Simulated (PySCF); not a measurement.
# C6H4N2 (charge +1): geometry relaxation (part 1 of 2)

The run: geometry relaxation of C6H4N2, charge +1, multiplicity 2. Method and program: HF/3-21G, UHF (PySCF 2.14.0).

The atoms were displaced at random from an optimised geometry. The geometry is that of the parent species in another charge or spin state.

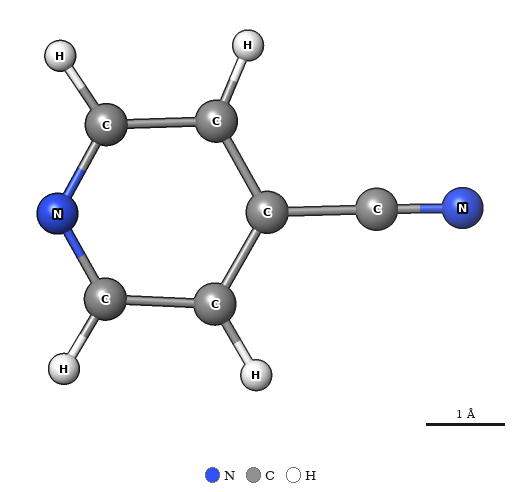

**Figure 1.** The input geometry (ball-and-stick view, seen on its broad side).

Input file (calc.py):
```python
import numpy
from pyscf import gto, scf, symm
from pyscf.hessian import thermo
from pyscf.geomopt.geometric_solver import kernel as optimise

mol = gto.M(
    atom='''
N    1.681303  -0.975891   2.765686
C    1.121618  -0.653947   1.854258
C    0.442983  -0.227742   0.674332
C    0.306446   1.103490   0.376850
C   -0.433972   1.433514  -0.794268
N   -0.947868   0.538415  -1.540793
C   -0.816126  -0.745680  -1.282522
C   -0.129336  -1.179833  -0.100198
H    0.756147   1.841503   1.005652
H   -0.506262   2.447889  -1.068704
H   -1.302578  -1.437164  -1.944589
H   -0.118872  -2.235852   0.043395
''',
    spin=1,
    charge=1,
    verbose=3,
    basis='3-21g',
    max_memory=1860,
)

hf = scf.UHF(mol)
hf.conv_tol = 1e-10
hf = hf.newton()
converged, mol_eq = optimise(hf, maxsteps=80)
print('converged:', converged)
print(mol_eq.tostring())

hf.reset(mol_eq)
mol = mol_eq
hf.kernel()
etot = hf.e_tot
print('E(%s) = %.9f' % ('HF', etot))
hess = hf.Hessian().kernel()
modes = thermo.harmonic_analysis(mol, hess)
print('frequencies (1/cm)', numpy.round(modes['freq_wavenumber'], 1))
symm.geom.TOLERANCE = 1e-3  # for the symmetry number
th = thermo.thermo(hf, modes['freq_au'], 298.15, 101325)
thermo.dump_thermo(mol, th)
```

Run on 1 thread of Arm Neoverse N1, 24 GiB of memory available, shared host.

Launched with:
```bash
OMP_NUM_THREADS=1 python calc.py
```

Log:
```
#|     Arguments passed to driver run_optimizer():      |#
customengine              <pyscf.geomopt.geometric_solver.PySCFEngine object>
maxiter                   80
----------------------------------------------------------
Custom engine selected.
Bonds will be generated from interatomic distances less than 1.20 times sum of covalent radii
36 internal coordinates being used (instead of 36 Cartesians)
Internal coordinate system (atoms numbered from 1):
Distance 1-2
Distance 2-3
Distance 3-4
Distance 3-8
Distance 4-5
Distance 4-9
Distance 5-6
Distance 5-10
Distance 6-7
Distance 7-8
Distance 7-11
Distance 8-12
Angle 2-3-8
Angle 4-3-8
Angle 3-4-9
Angle 5-4-9
Angle 4-5-10
Angle 6-5-10
Angle 5-6-7
Angle 6-7-11
Angle 8-7-11
Angle 3-8-12
Angle 7-8-12
LinearAngleX 1-2-3
LinearAngleY 1-2-3
Out-of-Plane 3-2-4-8
Out-of-Plane 4-3-5-9
Out-of-Plane 5-4-6-10
Out-of-Plane 7-6-8-11
Out-of-Plane 8-3-7-12
Dihedral 2-3-4-5
Dihedral 2-3-4-9
Dihedral 8-3-4-5
Dihedral 8-3-4-9
Dihedral 2-3-8-7
Dihedral 2-3-8-12
Dihedral 4-3-8-7
Dihedral 4-3-8-12
Dihedral 3-4-5-6
Dihedral 3-4-5-10
Dihedral 9-4-5-6
Dihedral 9-4-5-10
Dihedral 4-5-6-7
Dihedral 10-5-6-7
Dihedral 5-6-7-8
Dihedral 5-6-7-11
Dihedral 6-7-8-3
Dihedral 6-7-8-12
Dihedral 11-7-8-3
Dihedral 11-7-8-12
Translation-X 1-12
Translation-Y 1-12
Translation-Z 1-12
Rotation-A 1-12
Rotation-B 1-12
Rotation-C 1-12
<class 'geometric.internal.Distance'> : 12
<class 'geometric.internal.Angle'> : 11
<class 'geometric.internal.LinearAngle'> : 2
<class 'geometric.internal.OutOfPlane'> : 5
<class 'geometric.internal.Dihedral'> : 20
<class 'geometric.internal.TranslationX'> : 1
<class 'geometric.internal.TranslationY'> : 1
<class 'geometric.internal.TranslationZ'> : 1
<class 'geometric.internal.RotationA'> : 1
<class 'geometric.internal.RotationB'> : 1
<class 'geometric.internal.RotationC'> : 1
> ===== Optimization Info: ====
> Job type: Energy minimization
> Maximum number of optimization cycles: 80
> Initial / maximum trust radius (Angstrom): 0.100 / 0.300
> Convergence Criteria:
> Will converge when all 5 criteria are reached:
>  |Delta-E| < 1.00e-06
>  RMS-Grad  < 3.00e-04
>  Max-Grad  < 4.50e-04
>  RMS-Disp  < 1.20e-03
>  Max-Disp  < 1.80e-03
> === End Optimization Info ===

Geometry optimization cycle 1
Cartesian coordinates (Angstrom)
 Atom        New coordinates             dX        dY        dZ
   N   1.681303  -0.975891   2.765686    0.000000  0.000000  0.000000
   C   1.121618  -0.653947   1.854258    0.000000  0.000000  0.000000
   C   0.442983  -0.227742   0.674332   -0.000000  0.000000  0.000000
   C   0.306446   1.103490   0.376850    0.000000  0.000000  0.000000
   C  -0.433972   1.433514  -0.794268    0.000000  0.000000  0.000000
   N  -0.947868   0.538415  -1.540793    0.000000  0.000000  0.000000
   C  -0.816126  -0.745680  -1.282522    0.000000  0.000000  0.000000
   C  -0.129336  -1.179833  -0.100198    0.000000  0.000000  0.000000
   H   0.756147   1.841503   1.005652   -0.000000  0.000000  0.000000
   H  -0.506262   2.447889  -1.068704    0.000000  0.000000  0.000000
   H  -1.302578  -1.437164  -1.944589    0.000000  0.000000  0.000000
   H  -0.118872  -2.235852   0.043395    0.000000  0.000000  0.000000

WARN: Mole.unit (angstrom) is changed to Bohr

WARN: HOMO -0.236773325555589 >= LUMO -0.236773325555589

converged SCF energy = -336.183031624607  <S^2> = 0.89942505  2S+1 = 2.1442249
--------------- SecondOrderUHF_Scanner gradients ---------------
         x                y                z
0 N    -0.0337961626     0.0215816294    -0.0592375806
1 C     0.0284596414    -0.0271144810     0.0588783471
2 C    -0.0181034155     0.0187028403    -0.0481415149
3 C    -0.0075211506    -0.0040945717    -0.0090156727
4 C    -0.0188504471    -0.0307265231    -0.0171035510
5 N     0.0269219673     0.0159350760     0.0475591597
6 C     0.0125898228     0.0008695517    -0.0020184837
7 C     0.0151580345     0.0198689960     0.0377284358
8 H     0.0014132445    -0.0038694317     0.0012664979
9 H     0.0060082329    -0.0127838008     0.0055851190
10 H    -0.0043341155    -0.0004158453    -0.0014632708
11 H    -0.0079456522     0.0020465602    -0.0140374857
----------------------------------------------
cycle 1: E = -336.183031625  dE = -336.183  norm(grad) = 0.14442
Step    0 : Gradient = 4.169e-02/7.153e-02 (rms/max) Energy = -336.1830316246
Hessian Eigenvalues: 2.30000e-02 2.30035e-02 2.30087e-02 ... 6.16335e-01 7.35224e-01 1.60668e+00

Geometry optimization cycle 2
Cartesian coordinates (Angstrom)
 Atom        New coordinates             dX        dY        dZ
   N   1.736674  -1.001817   2.829607    0.055371 -0.025926  0.063921
   C   1.157035  -0.679024   1.901936    0.035417 -0.025077  0.047678
   C   0.442708  -0.271429   0.734758   -0.000275 -0.043687  0.060426
   C   0.287498   1.065390   0.363307   -0.018948 -0.038100 -0.013543
   C  -0.419710   1.471759  -0.847202    0.014262  0.038245 -0.052934
   N  -0.975634   0.571844  -1.620280   -0.027766  0.033429 -0.079487
   C  -0.862846  -0.707620  -1.272202   -0.046720  0.038060  0.010320
   C  -0.130314  -1.204373  -0.114482   -0.000978 -0.024540 -0.014284
   H   0.712205   1.824860   0.987128   -0.043942 -0.016643 -0.018524
   H  -0.514330   2.508691  -1.103732   -0.008068  0.060802 -0.035028
   H  -1.305388  -1.412072  -1.944125   -0.002810  0.025092  0.000464
   H  -0.074415  -2.257506   0.074384    0.044457 -0.021654  0.030989
converged SCF energy = -336.191638371295  <S^2> = 0.9765949  2S+1 = 2.2150349
--------------- SecondOrderUHF_Scanner gradients ---------------
         x                y                z
0 N    -0.0042134890     0.0031374011    -0.0077191848
1 C     0.0084887716    -0.0103620112     0.0152786615
2 C     0.0009644321     0.0043202087     0.0041828113
3 C    -0.0096845927    -0.0160439736    -0.0110351463
4 C    -0.0038137659     0.0089752765    -0.0148370469
5 N     0.0031524297     0.0049603962     0.0013447196
6 C    -0.0048631027     0.0111060407     0.0091001576
7 C     0.0092823553    -0.0070572193     0.0040785956
8 H     0.0001105426    -0.0024203922     0.0003194671
9 H    -0.0018141217     0.0020787016    -0.0006551839
10 H     0.0023738309     0.0016325502    -0.0017105047
11 H     0.0000167096    -0.0003269785     0.0016526537
----------------------------------------------
cycle 2: E = -336.191638371  dE = -0.00860675  norm(grad) = 0.0420974
Step    1 : Displace = 6.347e-02/9.059e-02 (rms/max) Trust = 1.000e-01 (=) Grad = 1.215e-02/2.175e-02 (rms/max) E (change) = -336.1916383713 (-8.607e-03) Quality = 0.685
Hessian Eigenvalues: 2.29407e-02 2.30025e-02 2.30198e-02 ... 6.21225e-01 6.87349e-01 1.53886e+00

Geometry optimization cycle 3
Cartesian coordinates (Angstrom)
 Atom        New coordinates             dX        dY        dZ
   N   1.745311  -0.967937   2.830750    0.008637  0.033880  0.001143
   C   1.158031  -0.647306   1.891089    0.000996  0.031717 -0.010847
   C   0.431443  -0.259794   0.736532   -0.011264  0.011635  0.001773
   C   0.342671   1.112695   0.447220    0.055172  0.047305  0.083913
   C  -0.392209   1.388397  -0.792968    0.027501 -0.083362  0.054234
   N  -0.980194   0.546162  -1.643178   -0.004560 -0.025682 -0.022899
   C  -0.913168  -0.755707  -1.354034   -0.050322 -0.048087 -0.081832
   C  -0.168655  -1.155361  -0.165365   -0.038341  0.049013 -0.050883
   H   0.757948   1.895072   1.053123    0.045743  0.070212  0.065996
   H  -0.497917   2.426635  -1.065244    0.016413 -0.082056  0.038488
   H  -1.350711  -1.474156  -2.012774   -0.045322 -0.062084 -0.068650
   H  -0.079068  -2.199998   0.063948   -0.004653  0.057508 -0.010437
converged SCF energy = -336.184136391782  <S^2> = 1.0551288  2S+1 = 2.2848447
--------------- SecondOrderUHF_Scanner gradients ---------------
         x                y                z
0 N     0.0072984445    -0.0054561357     0.0124502411
1 C    -0.0019387351     0.0163496956    -0.0079433328
2 C    -0.0061922096    -0.0247751313     0.0007134856
3 C     0.0205117735     0.0334451926     0.0284194584
4 C     0.0022668185    -0.0417220294     0.0027296313
5 N    -0.0030513999     0.0194084867    -0.0119205267
6 C    -0.0219876190    -0.0301354447    -0.0162347947
7 C    -0.0004476308     0.0258701513    -0.0130014251
8 H     0.0013809033     0.0018203092     0.0028900744
9 H    -0.0014306486     0.0044658247    -0.0004992978
10 H     0.0020584185    -0.0001581368    -0.0008989973
11 H     0.0015318848     0.0008872179     0.0032954837
----------------------------------------------
cycle 3: E = -336.184136392  dE = 0.00750198  norm(grad) = 0.0916614
Step    2 : Displace = 8.099e-02/1.112e-01 (rms/max) Trust = 1.000e-01 (=) Grad = 2.646e-02/4.845e-02 (rms/max) E (change) = -336.1841363918 (+7.502e-03) Quality = -1.170
Rejecting step - quality is lower than -1.0
Hessian Eigenvalues: 2.29407e-02 2.30025e-02 2.30198e-02 ... 6.21225e-01 6.87349e-01 1.53886e+00

Geometry optimization cycle 4
Cartesian coordinates (Angstrom)
 Atom        New coordinates             dX        dY        dZ
   N   1.735730  -0.972751   2.827369   -0.009581 -0.004814 -0.003381
   C   1.153645  -0.655429   1.890387   -0.004386 -0.008122 -0.000702
   C   0.438228  -0.263683   0.727261    0.006784 -0.003889 -0.009271
   C   0.317159   1.092953   0.408754   -0.025512 -0.019742 -0.038467
   C  -0.403763   1.430194  -0.814860   -0.011554  0.041797 -0.021892
   N  -0.977150   0.554426  -1.623717    0.003044  0.008263  0.019462
   C  -0.888278  -0.737530  -1.312119    0.024890  0.018176  0.041914
   C  -0.148195  -1.184306  -0.142319    0.020459 -0.028946  0.023046
   H   0.740136   1.859672   1.027344   -0.017812 -0.035400 -0.025779
   H  -0.501921   2.466123  -1.079633   -0.004004  0.039488 -0.014389
   H  -1.330098  -1.446316  -1.980017    0.020612  0.027840  0.032757
   H  -0.082008  -2.234649   0.060649   -0.002940 -0.034651 -0.003299
converged SCF energy = -336.193098529562  <S^2> = 1.017029  2S+1 = 2.2512477
--------------- SecondOrderUHF_Scanner gradients ---------------
         x                y                z
0 N     0.0028584016    -0.0019268159     0.0042618393
1 C     0.0004512858     0.0052847935     0.0002469939
2 C    -0.0027367756    -0.0090281510    -0.0004464402
3 C     0.0061923869     0.0116034342     0.0112124975
4 C     0.0003909883    -0.0143154989    -0.0048703175
5 N    -0.0004031374     0.0102024498    -0.0052386375
6 C    -0.0132400447    -0.0125608691    -0.0029812992
7 C     0.0047509319     0.0080286724    -0.0035787523
8 H     0.0010993430    -0.0000515582     0.0018371670
9 H    -0.0009801895     0.0023151566     0.0004465708
10 H     0.0020963373     0.0003714328    -0.0016028281
11 H    -0.0004795275     0.0000769538     0.0007132063
----------------------------------------------
cycle 4: E = -336.19309853  dE = -0.00896214  norm(grad) = 0.0356005
Step    3 : Displace = 4.413e-02/6.099e-02 (rms/max) Trust = 4.049e-02 (x) Grad = 1.028e-02/1.849e-02 (rms/max) E (change) = -336.1930985296 (-1.460e-03) Quality = 0.287
Hessian Eigenvalues: 2.29544e-02 2.30023e-02 2.30176e-02 ... 6.80632e-01 7.93183e-01 1.54061e+00

Geometry optimization cycle 5
Cartesian coordinates (Angstrom)
 Atom        New coordinates             dX        dY        dZ
   N   1.717417  -0.966917   2.813685   -0.018313  0.005834 -0.013684
   C   1.142773  -0.653628   1.872951   -0.010871  0.001801 -0.017436
   C   0.438030  -0.265829   0.710477   -0.000198 -0.002146 -0.016785
   C   0.315183   1.086639   0.389431   -0.001976 -0.006314 -0.019322
   C  -0.418730   1.453626  -0.804662   -0.014967  0.023432  0.010198
   N  -0.968310   0.554399  -1.602568    0.008839 -0.000027  0.021149
   C  -0.843850  -0.732768  -1.304625    0.044429  0.004763  0.007494
   C  -0.149785  -1.208213  -0.129729   -0.001590 -0.023906  0.012590
   H   0.743930   1.851212   1.005186    0.003795 -0.008461 -0.022158
   H  -0.510544   2.485629  -1.071770   -0.008624  0.019506  0.007863
   H  -1.318738  -1.435803  -1.956881    0.011360  0.010513  0.023136
   H  -0.093892  -2.259644   0.067603   -0.011884 -0.024995  0.006954
converged SCF energy = -336.194219959354  <S^2> = 1.0086277  2S+1 = 2.2437716
--------------- SecondOrderUHF_Scanner gradients ---------------
         x                y                z
0 N     0.0009399399    -0.0005170667     0.0011883975
1 C    -0.0021717823     0.0030444579    -0.0030571835
2 C    -0.0020762970    -0.0008460121    -0.0048127396
3 C     0.0030920173     0.0015193445     0.0028498803
4 C    -0.0028638843     0.0021182697     0.0001398048
5 N    -0.0005779980     0.0014417059     0.0014219683
6 C     0.0065659572    -0.0019219265    -0.0002448425
7 C    -0.0023785856    -0.0048905056     0.0018047713
8 H    -0.0004093064     0.0008881993    -0.0002504412
9 H     0.0015592039     0.0001405955     0.0004175729
10 H    -0.0012652650    -0.0003431846     0.0014230845
11 H    -0.0004139997    -0.0006338772    -0.0008802727
----------------------------------------------
cycle 5: E = -336.194219959  dE = -0.00112143  norm(grad) = 0.0134034
Step    4 : Displace = 2.670e-02/4.526e-02 (rms/max) Trust = 4.049e-02 (=) Grad = 3.869e-03/6.846e-03 (rms/max) E (change) = -336.1942199594 (-1.121e-03) Quality = 0.658
Hessian Eigenvalues: 2.29632e-02 2.29788e-02 2.30353e-02 ... 6.80884e-01 7.24765e-01 1.53821e+00

Geometry optimization cycle 6
Cartesian coordinates (Angstrom)
 Atom        New coordinates             dX        dY        dZ
   N   1.713049  -1.027609   2.814808   -0.004368 -0.060692  0.001123
   C   1.146742  -0.680751   1.882445    0.003968 -0.027123  0.009493
   C   0.449231  -0.249031   0.728561    0.011201  0.016798  0.018084
   C   0.309959   1.093564   0.381116   -0.005224  0.006926 -0.008315
   C  -0.420211   1.451283  -0.817213   -0.001481 -0.002343 -0.012551
   N  -0.972465   0.551689  -1.610492   -0.004155 -0.002710 -0.007924
   C  -0.851663  -0.729444  -1.298968   -0.007814  0.003324  0.005657
   C  -0.141775  -1.177987  -0.121225    0.008010  0.030225  0.008504
   H   0.734657   1.866485   0.988114   -0.009274  0.015274 -0.017072
   H  -0.523233   2.480498  -1.088848   -0.012688 -0.005131 -0.017078
   H  -1.312782  -1.442558  -1.950457    0.005956 -0.006756  0.006424
   H  -0.078025  -2.227436   0.081259    0.015867  0.032208  0.013656
converged SCF energy = -336.19427632213  <S^2> = 0.99872837  2S+1 = 2.2349303
--------------- SecondOrderUHF_Scanner gradients ---------------
         x                y                z
0 N    -0.0002316824     0.0006479880    -0.0006563043
1 C    -0.0004001667    -0.0047731809     0.0003223237
2 C     0.0036417668     0.0008082222     0.0048273885
3 C    -0.0034281440    -0.0019065632    -0.0055202225
4 C    -0.0010571311     0.0013758976    -0.0008810473
5 N     0.0013289708     0.0008083879     0.0027923646
6 C     0.0007366990    -0.0025760537    -0.0015033738
7 C     0.0001928896     0.0061516997     0.0013323980
8 H    -0.0002301129    -0.0006195843    -0.0001230888
9 H     0.0000938374    -0.0005371389    -0.0002829083
10 H    -0.0006772299     0.0001148003    -0.0001195064
11 H     0.0000303033     0.0005055253    -0.0001880234
----------------------------------------------
cycle 6: E = -336.194276322  dE = -5.63628e-05  norm(grad) = 0.0131048
Step    5 : Displace = 2.816e-02/6.081e-02 (rms/max) Trust = 4.049e-02 (=) Grad = 3.783e-03/6.772e-03 (rms/max) E (change) = -336.1942763221 (-5.636e-05) Quality = 0.116
Hessian Eigenvalues: 2.28938e-02 2.29800e-02 2.30224e-02 ... 6.91906e-01 7.28437e-01 1.53748e+00

Geometry optimization cycle 7
Cartesian coordinates (Angstrom)
 Atom        New coordinates             dX        dY        dZ
   N   1.717160  -0.993366   2.818481    0.004111  0.034243  0.003673
   C   1.147041  -0.665264   1.881096    0.000300  0.015487 -0.001348
   C   0.443772  -0.258758   0.721213   -0.005459 -0.009727 -0.007347
   C   0.312965   1.087836   0.386870    0.003006 -0.005728  0.005754
   C  -0.416293   1.447965  -0.812333    0.003918 -0.003318  0.004880
   N  -0.972563   0.553989  -1.610950   -0.000098  0.002300 -0.000459
   C  -0.855052  -0.727925  -1.301097   -0.003388  0.001519 -0.002129
   C  -0.146132  -1.192294  -0.127404   -0.004358 -0.014307 -0.006179
   H   0.740345   1.856073   0.998552    0.005688 -0.010412  0.010438
   H  -0.517840   2.478897  -1.080289    0.005392 -0.001601  0.008559
   H  -1.316429  -1.435824  -1.957676   -0.003647  0.006735 -0.007219
   H  -0.083491  -2.242626   0.072637   -0.005466 -0.015190 -0.008622
converged SCF energy = -336.19454065769  <S^2> = 1.0033154  2S+1 = 2.2390314
--------------- SecondOrderUHF_Scanner gradients ---------------
         x                y                z
0 N     0.0000392525     0.0000750585    -0.0000958925
1 C    -0.0000814170    -0.0004971239     0.0002598858
2 C     0.0004370451    -0.0001298777     0.0000717110
3 C    -0.0000967940     0.0001298727    -0.0001478887
4 C    -0.0007863593    -0.0016444650    -0.0007990171
5 N    -0.0002149360     0.0013208959    -0.0000365590
6 C     0.0011580713     0.0002754152     0.0003809314
7 C    -0.0002468308     0.0004712583     0.0004005079
8 H    -0.0000413432    -0.0001153797     0.0000887785
9 H     0.0000521845    -0.0001579971    -0.0001436792
10 H    -0.0002971317     0.0002567549     0.0000053824
11 H     0.0000782587     0.0000155879     0.0000158396
----------------------------------------------
cycle 7: E = -336.194540658  dE = -0.000264336  norm(grad) = 0.00293083
Step    6 : Displace = 1.537e-02/3.461e-02 (rms/max) Trust = 1.408e-02 (-) Grad = 8.461e-04/1.990e-03 (rms/max) E (change) = -336.1945406577 (-2.643e-04) Quality = 0.924
Hessian Eigenvalues: 2.29002e-02 2.29805e-02 2.30269e-02 ... 6.79027e-01 7.38337e-01 1.53757e+00
```

Cost: the PySCF run behind this (12 atoms in its input) needed 2.3 min (wall time) on one thread of Arm Neoverse N1. The machine was shared with other jobs.
